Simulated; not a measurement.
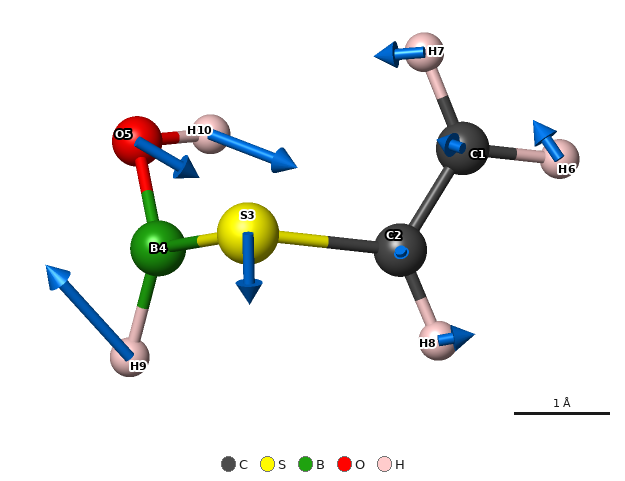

This is a relaxation of C₂H₅BOS. The starting structure is drawn; blue arrows show the displacements, at their true length. The two geometries are superimposed by the best rigid fit.

Style: ball-and-stick. Shown at a tilt.

The run prepares the start of a later molecular dynamics calculation, from a guessed geometry.

These are results of an electronic-structure code, RKS PBE-D4/STO-3G, not measurements.

Input file:
```yaml
crystal:
  periodic: [false, false, false]
  atoms:
    - { symbol: C, position_ang: [-0.519, -0.3497, -1.5746] }
    - { symbol: C, position_ang: [-0.5251, -1.0092, -0.4547] }
    - { symbol: S, position_ang: [0.9952, -1.2322, 0.4071] }
    - { symbol: B, position_ang: [0.8126, 0.2807, 1.5151] }
    - { symbol: O, position_ang: [1.2176, 1.5769, 1.0802] }
    - { symbol: H, position_ang: [-1.5092, -0.1637, -2.1123] }
    - { symbol: H, position_ang: [0.3571, 0.1516, -1.9898] }
    - { symbol: H, position_ang: [-1.3872, -1.4429, -0.0673] }
    - { symbol: H, position_ang: [0.1771, 0.1653, 2.5909] }
    - { symbol: H, position_ang: [0.464, 1.9721, 0.6084] }
basis:
  gaussian: { orbitals: STO-3G }
hamiltonian:
  xc: pbe
  dispersion: d4
relax:
  f_tol: 0.02
  max_steps: 40
scf:
  lower_state_search: "off"
output:
  orbitals: {}
```

Run as
```bash
dft run input.yaml --threads 1 --pin off --max-ram 2048MiB --backend cpu --events-out ev --progress --plain --runs-dir out
```

> What happened in the run?

H9 moves most after the best rigid fit: 1.40 Å. Largest moves by element: H 1.40 Å, O 0.79 Å, S 0.79 Å, C 0.35 Å, B 0.07 Å. Some distances before and after: B4–H9 1.255 → 1.177 Å, S3–B4 1.884 → 1.811 Å, O5–H10 0.973 → 1.045 Å, C2–H8 1.040 → 1.108 Å. Among the angles between lasting bonds that change: C1–C2–S3 118.8° → 125.9°, S3–B4–O5 121.5° → 126.1°, C1–C2–H8 122.4° → 118.8°. Among other motions, groups turn about B4–O5 by about 90°, S3–B4 by about 85°, C2–S3 by about 40°. Over 17 geometry steps the energy falls by 253.6 kJ/mol. Largest force component: 3.5 eV/Å at the start, 0.01 eV/Å at the end.

Limits of the set-up: STO-3G is a minimal basis, so the numbers are rough.

Time and hardware: the PBE-D4/STO-3G relaxation behind this (10 atoms in its input) took 32 s (wall time) on one thread of Arm Neoverse V2, with a peak memory of 0.14 GiB. The host was shared, and the program was a development build.
